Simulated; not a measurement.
## Si2H6Cl2O: nudged elastic band

- system: Si2H6Cl2O
- method: RKS B3LYP-D4/def2-SVP

One setting was made poor on purpose. It belongs to a series of runs on one base structure; here: band between the two ends. Figures and captions count atoms from 1; the log counts them from 0 in places.

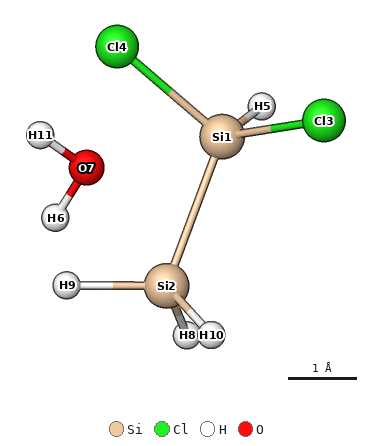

Fig. 1: The starting structure (ball-and-stick view, seen at a tilt; atoms are numbered from 1 in the order of the input).

**Input**
```yaml
crystal:
  periodic: [false, false, false]
  atoms:
    - { symbol: Si, position_ang: [-0.552168, 0.833449, -0.942213] }
    - { symbol: Si, position_ang: [1.039401, -0.832387, -0.4954] }
    - { symbol: Cl, position_ang: [-0.267727, 1.53265, -2.889346] }
    - { symbol: Cl, position_ang: [-0.212043, 2.458021, 0.344336] }
    - { symbol: H, position_ang: [-1.98024, 0.457867, -0.841871] }
    - { symbol: H, position_ang: [-0.683064, -1.053683, 2.217575] }
    - { symbol: O, position_ang: [-0.961036, -0.288683, 1.697153] }
    - { symbol: H, position_ang: [0.363155, -2.145136, -0.272648] }
    - { symbol: H, position_ang: [1.845563, -0.46954, 0.706874] }
    - { symbol: H, position_ang: [1.966435, -0.968181, -1.659633] }
    - { symbol: H, position_ang: [-0.558479, 0.475723, 2.135272] }
basis:
  gaussian: { orbitals: def2-SVP }
hamiltonian:
  xc: b3lyp
  dispersion: d4
neb:
  order_check: false
  images: 7
  f_tol: 0.03
  max_iterations: 60
  initial_path: linear
  final_atoms:
    - { symbol: Si, position_ang: [-1.50765385, 1.37314925, -0.35929969] }
    - { symbol: Si, position_ang: [1.64962792, -1.33533876, 0.12610102] }
    - { symbol: Cl, position_ang: [-1.144911, 0.03068606, -1.89783912] }
    - { symbol: Cl, position_ang: [0.18722617, 2.53818636, -0.1492939] }
    - { symbol: H, position_ang: [-2.66055423, 2.22143956, -0.70109137] }
    - { symbol: H, position_ang: [0.54318806, -0.88041171, 1.02203871] }
    - { symbol: O, position_ang: [-1.86509517, 0.57895343, 1.03227626] }
    - { symbol: H, position_ang: [1.17178736, -2.49903429, -0.66942805] }
    - { symbol: H, position_ang: [2.79341655, -1.74981979, 0.98792248] }
    - { symbol: H, position_ang: [2.05627672, -0.2162719, -0.76153479] }
    - { symbol: H, position_ang: [-1.22351153, -0.06143821, 1.37024747] }
```

Command:
```bash
dft run input.yaml --threads 2 --pin off --max-ram 3072MiB --backend cpu --events-out ev --progress --plain --runs-dir out
```

**Log**
```
Engine: dft, x86_64-unknown-linux-gnu
Functional definition: B3LYP
  parameter a0 = 0.2
  parameter ax = 0.72
  parameter ac = 0.81
  exchange = (1 - a0 - ax)*slater_x + ax*b88_x + a0*exact_x
  correlation = (1 - ac)*vwn_rpa_c + ac*lyp_c
1172 factors; integrals over basis functions are off by at most 2.4e-4 eV
mean field evaluation 1: about -42931.2377 eV, gradient 4.7e1 eV
mean field evaluation 2: about -42925.5031 eV, gradient 7.3e1 eV
mean field evaluation 4: about -42935.3021 eV, gradient 1.7e0 eV
mean field evaluation 8: about -42935.3092 eV, gradient 1.0e-1 eV
mean field evaluation 16: about -42935.3092 eV, gradient 1.1e-5 eV
mean field -42935.30921439 eV, -1577.8435110310 hartree, gradient 1.1e-5 eV, S^2 0.000000; 0 other end points of the search recorded, 0 dependent functions left out
the calculation of the forces begins
reference -42935.30949158 eV, -1577.8435212177 hartree; 38, 38 occupied and 78, 78 virtual orbitals, 1172 factors
1171 factors; integrals over basis functions are off by at most 8.2e-4 eV
mean field -42936.31952503 eV, -1577.8806392621 hartree, gradient 5.4e-5 eV, S^2 0.000000; 0 other end points of the search recorded, 0 dependent functions left out
[... from here on the field's lines of each further geometry are left out, up to the last ...]
NEB iter   1: max|band force component| = 4.225e1 eV/Å  barrier→ = 13.6402 eV  barrier← = 14.6188 eV  Δτ_max = 0.2000 Å  (235 SCF iters)
NEB iter   2: max|band force component| = 3.997e0 eV/Å  barrier→ = 4.6156 eV  barrier← = 5.5943 eV  Δτ_max = 0.2000 Å  (202 SCF iters)
NEB iter   3: max|band force component| = 3.588e0 eV/Å  barrier→ = 3.7100 eV  barrier← = 4.6886 eV  Δτ_max = 0.2000 Å  (199 SCF iters)
NEB iter   4: max|band force component| = 2.024e0 eV/Å  barrier→ = 3.1472 eV  barrier← = 4.1259 eV  Δτ_max = 0.2000 Å  (188 SCF iters)
NEB iter   5: max|band force component| = 1.459e0 eV/Å  barrier→ = 2.5040 eV  barrier← = 3.4827 eV  Δτ_max = 0.2000 Å  (183 SCF iters)
NEB iter   6: max|band force component| = 1.701e0 eV/Å  barrier→ = 2.3178 eV  barrier← = 3.2964 eV  Δτ_max = 0.1019 Å  (181 SCF iters)
NEB iter   7: max|band force component| = 3.205e0 eV/Å  barrier→ = 2.4830 eV  barrier← = 3.4617 eV  Δτ_max = 0.0505 Å  (175 SCF iters)
NEB iter   8: max|band force component| = 1.064e0 eV/Å  barrier→ = 2.2240 eV  barrier← = 3.2026 eV  Δτ_max = 0.1010 Å  (167 SCF iters)
NEB iter   9: max|band force component| = 5.370e-1 eV/Å  barrier→ = 2.1721 eV  barrier← = 3.1508 eV  Δτ_max = 0.1002 Å  (167 SCF iters)
NEB iter  10: max|band force component| = 9.053e-1 eV/Å  barrier→ = 2.1244 eV  barrier← = 3.1030 eV  Δτ_max = 0.0499 Å  (166 SCF iters)
NEB iter  11: max|band force component| = 9.324e-1 eV/Å  barrier→ = 2.0522 eV  barrier← = 3.0309 eV  Δτ_max = 0.0250 Å  (163 SCF iters)
NEB iter  12: max|band force component| = 7.958e-1 eV/Å  barrier→ = 2.0015 eV  barrier← = 2.9801 eV  Δτ_max = 0.0500 Å  (169 SCF iters)
NEB iter  13: max|band force component| = 8.232e-1 eV/Å  barrier→ = 1.8985 eV  barrier← = 2.8772 eV  CI = image 4  Δτ_max = 0.1025 Å  (169 SCF iters)
NEB iter  14: max|band force component| = 3.977e-1 eV/Å  barrier→ = 2.0738 eV  barrier← = 3.0525 eV  CI = image 4  Δτ_max = 0.0587 Å  (167 SCF iters)
NEB iter  15: max|band force component| = 4.015e-1 eV/Å  barrier→ = 2.0650 eV  barrier← = 3.0437 eV  CI = image 4  Δτ_max = 0.0297 Å  (167 SCF iters)
NEB iter  16: max|band force component| = 2.773e-1 eV/Å  barrier→ = 2.0594 eV  barrier← = 3.0380 eV  CI = image 4  Δτ_max = 0.0295 Å  (165 SCF iters)
NEB iter  17: max|band force component| = 1.553e-1 eV/Å  barrier→ = 2.0519 eV  barrier← = 3.0305 eV  CI = image 4  Δτ_max = 0.0592 Å  (162 SCF iters)
NEB iter  18: max|band force component| = 1.162e-1 eV/Å  barrier→ = 2.0435 eV  barrier← = 3.0222 eV  CI = image 4  Δτ_max = 0.0542 Å  (161 SCF iters)
NEB iter  19: max|band force component| = 2.069e-1 eV/Å  barrier→ = 2.0396 eV  barrier← = 3.0183 eV  CI = image 4  Δτ_max = 0.0270 Å  (163 SCF iters)
NEB iter  20: max|band force component| = 2.021e-1 eV/Å  barrier→ = 2.0365 eV  barrier← = 3.0152 eV  CI = image 4  Δτ_max = 0.0270 Å  (166 SCF iters)
NEB iter  21: max|band force component| = 1.575e-1 eV/Å  barrier→ = 2.0330 eV  barrier← = 3.0117 eV  CI = image 4  Δτ_max = 0.0271 Å  (163 SCF iters)
NEB iter  22: max|band force component| = 1.479e-1 eV/Å  barrier→ = 2.0306 eV  barrier← = 3.0092 eV  CI = image 4  Δτ_max = 0.0541 Å  (164 SCF iters)
NEB iter  23: max|band force component| = 1.273e-1 eV/Å  barrier→ = 2.0239 eV  barrier← = 3.0026 eV  CI = image 4  Δτ_max = 0.0543 Å  (162 SCF iters)
NEB iter  24: max|band force component| = 1.276e-1 eV/Å  barrier→ = 2.0169 eV  barrier← = 2.9956 eV  CI = image 4  Δτ_max = 0.0271 Å  (163 SCF iters)
NEB iter  25: max|band force component| = 1.333e-1 eV/Å  barrier→ = 2.0134 eV  barrier← = 2.9921 eV  CI = image 4  Δτ_max = 0.0135 Å  (163 SCF iters)
NEB iter  26: max|band force component| = 1.203e-1 eV/Å  barrier→ = 2.0117 eV  barrier← = 2.9903 eV  CI = image 4  Δτ_max = 0.0135 Å  (159 SCF iters)
NEB iter  27: max|band force component| = 1.214e-1 eV/Å  barrier→ = 2.0099 eV  barrier← = 2.9885 eV  CI = image 4  Δτ_max = 0.0135 Å  (162 SCF iters)
NEB iter  28: max|band force component| = 1.236e-1 eV/Å  barrier→ = 2.0081 eV  barrier← = 2.9867 eV  CI = image 4  Δτ_max = 0.0271 Å  (161 SCF iters)
NEB iter  29: max|band force component| = 1.305e-1 eV/Å  barrier→ = 2.0044 eV  barrier← = 2.9831 eV  CI = image 4  Δτ_max = 0.0542 Å  (163 SCF iters)
NEB iter  30: max|band force component| = 1.451e-1 eV/Å  barrier→ = 1.9971 eV  barrier← = 2.9757 eV  CI = image 4  Δτ_max = 0.0542 Å  (160 SCF iters)
NEB iter  31: max|band force component| = 1.593e-1 eV/Å  barrier→ = 1.9897 eV  barrier← = 2.9684 eV  CI = image 4  Δτ_max = 0.0542 Å  (162 SCF iters)
NEB iter  32: max|band force component| = 1.639e-1 eV/Å  barrier→ = 1.9824 eV  barrier← = 2.9611 eV  CI = image 4  Δτ_max = 0.0541 Å  (164 SCF iters)
NEB iter  33: max|band force component| = 1.678e-1 eV/Å  barrier→ = 1.9754 eV  barrier← = 2.9541 eV  CI = image 4  Δτ_max = 0.0541 Å  (163 SCF iters)
NEB iter  34: max|band force component| = 1.599e-1 eV/Å  barrier→ = 1.9688 eV  barrier← = 2.9474 eV  CI = image 4  Δτ_max = 0.0541 Å  (163 SCF iters)
NEB iter  35: max|band force component| = 1.563e-1 eV/Å  barrier→ = 1.9627 eV  barrier← = 2.9414 eV  CI = image 4  Δτ_max = 0.0541 Å  (162 SCF iters)
NEB iter  36: max|band force component| = 1.497e-1 eV/Å  barrier→ = 1.9575 eV  barrier← = 2.9362 eV  CI = image 4  Δτ_max = 0.0541 Å  (163 SCF iters)
NEB iter  37: max|band force component| = 1.316e-1 eV/Å  barrier→ = 1.9533 eV  barrier← = 2.9320 eV  CI = image 4  Δτ_max = 0.0541 Å  (163 SCF iters)
NEB iter  38: max|band force component| = 1.460e-1 eV/Å  barrier→ = 1.9492 eV  barrier← = 2.9279 eV  CI = image 4  Δτ_max = 0.0270 Å  (160 SCF iters)
NEB iter  39: max|band force component| = 1.425e-1 eV/Å  barrier→ = 1.9472 eV  barrier← = 2.9259 eV  CI = image 4  Δτ_max = 0.0271 Å  (162 SCF iters)
NEB iter  40: max|band force component| = 1.200e-1 eV/Å  barrier→ = 1.9461 eV  barrier← = 2.9248 eV  CI = image 4  Δτ_max = 0.0271 Å  (161 SCF iters)
NEB iter  41: max|band force component| = 8.363e-2 eV/Å  barrier→ = 1.9452 eV  barrier← = 2.9238 eV  CI = image 4  Δτ_max = 0.0271 Å  (159 SCF iters)
NEB iter  42: max|band force component| = 7.095e-2 eV/Å  barrier→ = 1.9443 eV  barrier← = 2.9230 eV  CI = image 4  Δτ_max = 0.0542 Å  (160 SCF iters)
NEB iter  43: max|band force component| = 6.151e-2 eV/Å  barrier→ = 1.9434 eV  barrier← = 2.9221 eV  CI = image 4  Δτ_max = 0.0903 Å  (163 SCF iters)
NEB iter  44: max|band force component| = 5.237e-2 eV/Å  barrier→ = 1.9426 eV  barrier← = 2.9212 eV  CI = image 4  Δτ_max = 0.0521 Å  (162 SCF iters)
NEB iter  45: max|band force component| = 5.811e-2 eV/Å  barrier→ = 1.9422 eV  barrier← = 2.9209 eV  CI = image 4  Δτ_max = 0.0260 Å  (165 SCF iters)
NEB iter  46: max|band force component| = 5.971e-2 eV/Å  barrier→ = 1.9423 eV  barrier← = 2.9209 eV  CI = image 4  Δτ_max = 0.0129 Å  (160 SCF iters)
NEB iter  47: max|band force component| = 4.484e-2 eV/Å  barrier→ = 1.9414 eV  barrier← = 2.9200 eV  CI = image 4  Δτ_max = 0.0129 Å  (158 SCF iters)
NEB iter  48: max|band force component| = 3.515e-2 eV/Å  barrier→ = 1.9413 eV  barrier← = 2.9199 eV  CI = image 4  Δτ_max = 0.0129 Å  (151 SCF iters)
the calculation of the forces begins
reference -42936.29255064 eV, -1577.8796479715 hartree; 38, 38 occupied and 78, 78 virtual orbitals, 1173 factors
1172 factors; integrals over basis functions are off by at most 5.8e-4 eV
mean field evaluation 2016: about -42933.3307 eV, gradient 2.0e-5 eV
mean field -42933.33068331 eV, -1577.7708013548 hartree, gradient 4.5e-5 eV, S^2 0.000000; 1 other end points of the search recorded, 0 dependent functions left out
the calculation of the forces begins
reference -42933.33096490 eV, -1577.7708117030 hartree; 38, 38 occupied and 78, 78 virtual orbitals, 1172 factors
NEB iter  49: max|band force component| = 2.745e-2 eV/Å  barrier→ = 1.9412 eV  barrier← = 2.9199 eV  CI = image 4  Δτ_max = 0.0000 Å  (322 SCF iters)
```

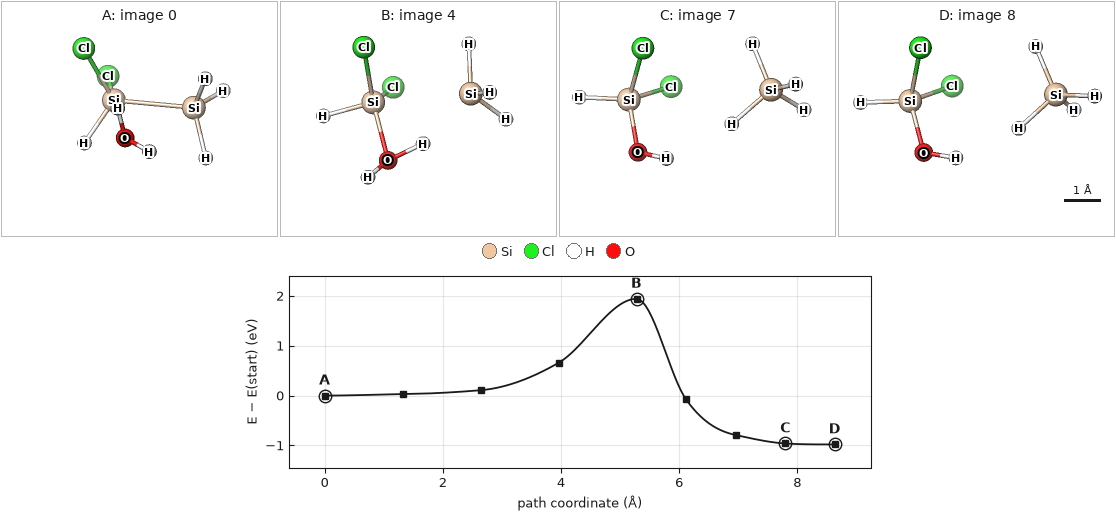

Fig. 2: Images of the last band (counted from 0; ball-and-stick, seen at a tilt) above the energy along the path; the line is a cubic interpolation that uses the forces. The highest image is number 4, 1.941 eV above the start and 2.920 eV above the end (the climbing image); the end lies 0.979 eV below the start. The path is 8.64 Å long. The band converged in 49 iterations.

```
Total energy: -42933.88986083 eV, -1577.7913507499 hartree
Atom 0 at    -0.892999     0.777454    -0.479173 Å, force     0.000612    -0.013178     0.012287 eV/Å
Atom 1 at     1.395147    -0.857679    -0.009718 Å, force     0.001206     0.001627    -0.006696 eV/Å
Atom 2 at    -0.995740    -0.207006    -2.314815 Å, force     0.000548    -0.001480    -0.001593 eV/Å
Atom 3 at     0.416386     2.391809    -0.257857 Å, force     0.000834     0.000866    -0.000870 eV/Å
Atom 4 at    -2.185115     1.506210    -0.501159 Å, force    -0.000868     0.000050     0.000818 eV/Å
Atom 5 at    -0.283097    -0.514412     1.007716 Å, force    -0.002725    -0.002430     0.004172 eV/Å
Atom 6 at    -1.346417    -0.147384     1.048537 Å, force     0.006503     0.020288    -0.016717 eV/Å
Atom 7 at     1.300958    -2.333359    -0.265796 Å, force    -0.000655     0.001458     0.000200 eV/Å
Atom 8 at     2.328855    -0.650557     1.151922 Å, force    -0.001439    -0.000311     0.000495 eV/Å
Atom 9 at     2.047320    -0.233467    -1.198985 Å, force     0.000487    -0.000261     0.001226 eV/Å
Atom 10 at    -1.785502     0.268490     1.819427 Å, force    -0.004504    -0.006628     0.006677 eV/Å
Dipole moment:    -0.562903     0.091692     0.644606 e Å
this run last wrote the band of iteration 49 to [file]
```

**The last band as extended XYZ (Å, eV, eV/Å)**
```
11
Properties=species:S:1:pos:R:3:forces:R:3 image=0 energy=-42935.83080
Si   -0.5522    0.8334   -0.9422   -0.0038   0.0071   0.0056
Si    1.0394   -0.8324   -0.4954    0.0213  -0.0238  -0.0031
Cl   -0.2677    1.5327   -2.8893    0.0039  -0.0015  -0.0001
Cl   -0.2120    2.4580    0.3443   -0.0006  -0.0035   0.0034
H    -1.9802    0.4579   -0.8419    0.0009  -0.0050  -0.0012
H    -0.6831   -1.0537    2.2176    0.0044  -0.0131   0.0115
O    -0.9610   -0.2887    1.6972   -0.0070   0.0069  -0.0161
H     0.3632   -2.1451   -0.2726    0.0113   0.0260  -0.0014
H     1.8456   -0.4695    0.7069   -0.0176  -0.0043  -0.0215
H     1.9664   -0.9682   -1.6596   -0.0160   0.0010   0.0184
H    -0.5585    0.4757    2.1353    0.0031   0.0103   0.0046
11
Properties=species:S:1:pos:R:3:forces:R:3 image=1 energy=-42935.80173
Si   -0.5049    0.7548   -0.8993   -0.0073  -0.0037  -0.0155
Si    1.0937   -0.9155   -0.5264   -0.0004  -0.0058   0.0015
Cl   -0.3814    1.2888   -2.9164    0.0090   0.0083   0.0034
Cl   -0.0210    2.4505    0.2348   -0.0117  -0.0064   0.0219
H    -1.9284    0.4375   -0.6510   -0.0011  -0.0113  -0.0060
H    -0.2615   -0.4835    2.3312    0.0090   0.0202   0.0068
O    -1.0273   -0.3032    1.7677   -0.0038  -0.0125  -0.0180
H     0.4686   -2.2563   -0.7135   -0.0017  -0.0025  -0.0015
H     1.6523   -0.8160    0.8527   -0.0011  -0.0020   0.0007
H     2.2069   -0.7473   -1.5043   -0.0028  -0.0026  -0.0019
H    -1.2973    0.5904    2.0248    0.0118   0.0182   0.0085
11
Properties=species:S:1:pos:R:3:forces:R:3 image=2 energy=-42935.72255
Si   -0.4514    0.8328   -0.9281    0.0107   0.0113  -0.0352
Si    1.1350   -0.8034   -0.4167   -0.0089  -0.0037  -0.0092
Cl   -0.7013    0.7550   -3.0029    0.0286   0.0519  -0.0398
Cl    0.4250    2.6549   -0.3927   -0.0245   0.0124   0.0003
H    -1.8249    0.8477   -0.3799    0.0045  -0.0542  -0.0139
H    -0.3749   -0.5571    2.3787    0.0108   0.0119   0.0686
O    -1.0414   -0.4660    1.6847    0.0298  -0.0056   0.0475
H     0.5949   -2.1838   -0.5615   -0.0311   0.0046  -0.0047
H     1.6856   -0.6186    0.9575   -0.0262   0.0097  -0.0067
H     2.2475   -0.6063   -1.3920    0.0076  -0.0274  -0.0027
H    -1.6942    0.1449    2.0530   -0.0014  -0.0110  -0.0042
11
Properties=species:S:1:pos:R:3:forces:R:3 image=3 energy=-42935.17363
Si   -0.5700    0.7373   -0.6810    0.1792  -0.0387  -0.1467
Si    1.2571   -0.7467   -0.2790   -0.0666   0.0868  -0.1236
Cl   -0.9351    0.1163   -2.6636    0.0631   0.1298  -0.2017
Cl    0.5352    2.5259   -0.4320    0.0259   0.0746  -0.1342
H    -1.9225    1.2427   -0.3323    0.1284  -0.1967   0.0487
H    -0.4492   -0.6147    1.7278   -0.0992  -0.0493   0.4043
O    -1.3109   -0.3747    1.3585    0.0183  -0.1288   0.1924
H     0.9755   -2.2088   -0.4185   -0.1416   0.0880  -0.0346
H     1.9363   -0.5797    1.0541   -0.2233   0.0999  -0.0201
H     2.2099   -0.3190   -1.3329    0.1102  -0.0343  -0.0514
H    -1.7267    0.2214    1.9991    0.0054  -0.0312   0.0670
11
Properties=species:S:1:pos:R:3:forces:R:3 image=4 energy=-42933.88958
Si   -0.8930    0.7775   -0.4792    0.0006  -0.0132   0.0123
Si    1.3951   -0.8577   -0.0097    0.0012   0.0016  -0.0067
Cl   -0.9957   -0.2070   -2.3148    0.0005  -0.0015  -0.0016
Cl    0.4164    2.3918   -0.2579    0.0008   0.0009  -0.0009
H    -2.1851    1.5062   -0.5012   -0.0009   0.0001   0.0008
H    -0.2831   -0.5144    1.0077   -0.0027  -0.0024   0.0042
O    -1.3464   -0.1474    1.0485    0.0065   0.0203  -0.0167
H     1.3010   -2.3334   -0.2658   -0.0007   0.0015   0.0002
H     2.3289   -0.6506    1.1519   -0.0014  -0.0003   0.0005
H     2.0473   -0.2335   -1.1990    0.0005  -0.0003   0.0012
H    -1.7855    0.2685    1.8194   -0.0045  -0.0066   0.0067
11
Properties=species:S:1:pos:R:3:forces:R:3 image=5 energy=-42935.90678
Si   -1.2005    0.8508   -0.4427   -0.6698   0.2596   0.1633
Si    1.5277   -0.9308    0.1463    0.2524  -0.2489   0.2524
Cl   -0.9445   -0.3131   -2.1380    0.0337  -0.0116   0.4154
Cl    0.3101    2.2763   -0.2799   -0.1139  -0.2657   0.1152
H    -2.4053    1.6208   -0.6812   -0.4330   0.4287  -0.2345
H     0.1957   -0.5851    0.7642    1.0959  -0.2212  -0.5841
O    -1.5443   -0.0594    0.9148   -0.4319   0.2015  -0.2767
H     1.4497   -2.3819   -0.1602    0.1983  -0.1710   0.0278
H     2.4835   -0.6148    1.2347    0.3517  -0.1417   0.0746
H     1.9787   -0.2196   -1.0886   -0.2037   0.0000   0.1743
H    -1.8510    0.3570    1.7306   -0.0797   0.1703  -0.1277
11
Properties=species:S:1:pos:R:3:forces:R:3 image=6 energy=-42936.62085
Si   -1.4851    0.9485   -0.5395   -0.1123   0.0533  -0.0144
Si    1.7301   -1.0114    0.2499    0.0739  -0.0484   0.0258
Cl   -1.0182   -0.3650   -2.0539   -0.0423   0.0057   0.0288
Cl    0.0938    2.2501   -0.2106   -0.0677  -0.0019   0.0463
H    -2.6365    1.7583   -0.9659   -0.0780   0.0781  -0.0810
H     0.4006   -0.6814    0.8117    0.0884  -0.0515   0.0107
O    -1.8394    0.0512    0.7954   -0.1187   0.0470  -0.0466
H     1.7491   -2.4683   -0.0577    0.0940  -0.0443   0.0092
H     2.7513   -0.6743    1.2811    0.1034  -0.0570   0.0016
H     2.0066   -0.2365   -0.9886    0.0081  -0.0144   0.0285
H    -1.7526    0.4290    1.6783    0.0512   0.0333  -0.0089
11
Properties=species:S:1:pos:R:3:forces:R:3 image=7 energy=-42936.79049
Si   -1.6402    1.0303   -0.5988   -0.0151   0.0157  -0.0017
Si    1.8216   -1.0098    0.3445    0.0095  -0.0062   0.0075
Cl   -1.0488   -0.4012   -1.9742   -0.0100   0.0000   0.0109
Cl   -0.0506    2.3261   -0.3135   -0.0114   0.0105  -0.0119
H    -2.7967    1.7593   -1.1407   -0.0165   0.0099  -0.0151
H     0.4860   -0.7273    0.9442    0.0106  -0.0084   0.0159
O    -2.1035    0.3556    0.8242   -0.0396   0.0449   0.0084
H     1.8816   -2.4582    0.0026    0.0086  -0.0043   0.0021
H     2.8603   -0.6857    1.3626    0.0140  -0.0116   0.0045
H     2.0256   -0.1834   -0.8712   -0.0008   0.0009   0.0113
H    -1.4355   -0.0055    1.4204    0.0507  -0.0516  -0.0319
11
Properties=species:S:1:pos:R:3:forces:R:3 image=8 energy=-42936.80946
Si   -1.6902    0.9904   -0.6708   -0.0175   0.0039   0.0010
Si    1.8429   -0.9633    0.4430    0.0069  -0.0096   0.0041
Cl   -0.9638   -0.4829   -1.9368    0.0020   0.0053   0.0020
Cl   -0.2530    2.4728   -0.5664    0.0048  -0.0038  -0.0033
H    -2.9412    1.5416   -1.2156    0.0040  -0.0022  -0.0032
H     0.6001   -0.5913    1.1853    0.0076   0.0010  -0.0045
O    -2.0203    0.3702    0.8129   -0.0032  -0.0044  -0.0030
H     1.6493   -2.3060   -0.1695   -0.0004   0.0108  -0.0002
H     2.9631   -1.0145    1.4254   -0.0076   0.0006  -0.0049
H     2.1201    0.0598   -0.5972   -0.0035  -0.0040   0.0067
H    -1.3071   -0.0767    1.2900    0.0068   0.0025   0.0054
```

**Results in brief**

- outcome: converged
- highest image above the start: 1.941 eV
- highest image above the end: 2.920 eV
- hardware: 2 threads of Intel Xeon (Granite Rapids), 16 GiB of memory available, shared host
- wall time: 16 min (CPU time 30 min)
- peak memory: 0.33 GiB

**Notes**

A deliberately poor setting: straight start. Whether the highest image is a saddle point, and of what order, was not checked.
